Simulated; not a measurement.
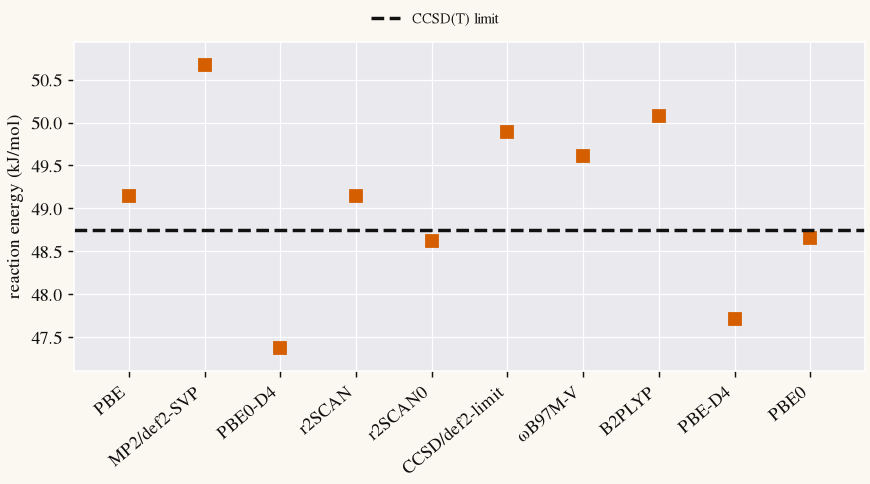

Electronic reaction energy of CH₃AlFGa ([F][Al]1[CH2][GaH]1) + H₂O (O) → CH₄AlGaO ([OH][Al]1[CH2][GaH]1) + HF (F) (SMILES in brackets) at several levels (functionals in def2-TZVPP unless a basis is named), isolated molecules at PBE0-D4 triple-zeta geometries, minima by their frequencies, no zero-point or thermal terms. The line is frozen-core CCSD(T) at the basis limit (MP2 extrapolated from triple and quadruple zeta, plus CCSD(T) less MP2 in a smaller set). B2PLYP holds a correlation term that converges slowly with the basis, so part of the distance to the limit is basis error. No dispersion term is added to PBE, r2SCAN, r2SCAN0, B2PLYP and PBE0. The distance of MP2/def2-SVP to the limit includes basis error.

> What do zero-point energy and temperature add?

Zero-point change −2.6 kJ/mol; at 298.15 K and 1 bar the CCSD(T) limit plus thermal terms gives an enthalpy of reaction of 46.5 and a free energy of 48.7 kJ/mol (harmonic PBE0-D4 modes, ideal gas).

> Give the values.

| level | kJ/mol | less CCSD(T) limit |
| --- | --- | --- |
| PBE | 49.1 | 0.4 |
| MP2/def2-SVP | 50.7 | 1.9 |
| PBE0-D4 | 47.4 | −1.4 |
| r2SCAN | 49.1 | 0.4 |
| r2SCAN0 | 48.6 | −0.1 |
| CCSD/def2-limit | 49.9 | 1.1 |
| ωB97M-V | 49.6 | 0.9 |
| B2PLYP | 50.1 | 1.3 |
| PBE-D4 | 47.7 | −1.0 |
| PBE0 | 48.7 | −0.1 |
| CCSD(T) limit | 48.7 | 0.0 |

Known limits of this run: no scalar relativity up to krypton; outer-core shells are correlated without core-valence functions, which makes the correlated values less sure.
